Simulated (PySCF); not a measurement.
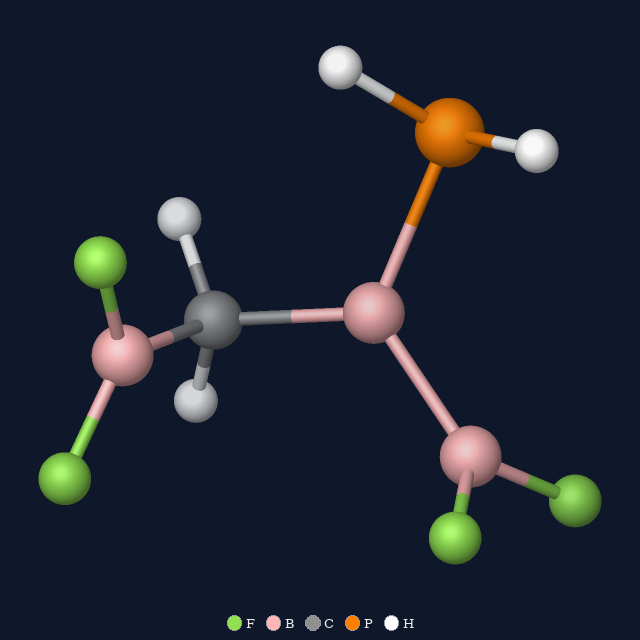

The computed structure is the end point of a GFN2-xTB optimisation. No frequency run is at hand to confirm it as a minimum. Properties computed with ωB97X-D/def2-SVPD, gas phase (PySCF 2.14.0). Excitations: vertical, linear response.

### Give the HOMO energy (Kohn–Sham orbital) at this level.

−9.74 eV.

### Estimate the mean static polarisability.

78.3 bohr³.

### What is the lowest vertical singlet excitation?

4.71 eV.

### What is the brightest of the 8 lowest singlets?

7.42 eV.

The geometry is semi-empirical. Around B, P such bond lengths and angles can be off by a tenth of an ångström or more and by several degrees, and values that hang on the shape move with them.

The TDDFT wB97X-D/def2-SVPD run behind this (13 atoms in its input) took 2.2 min of wall time on one thread of Intel Xeon at 2.5 GHz, with a peak memory of 0.96 GiB. The host was shared with other jobs, which can slow a run.
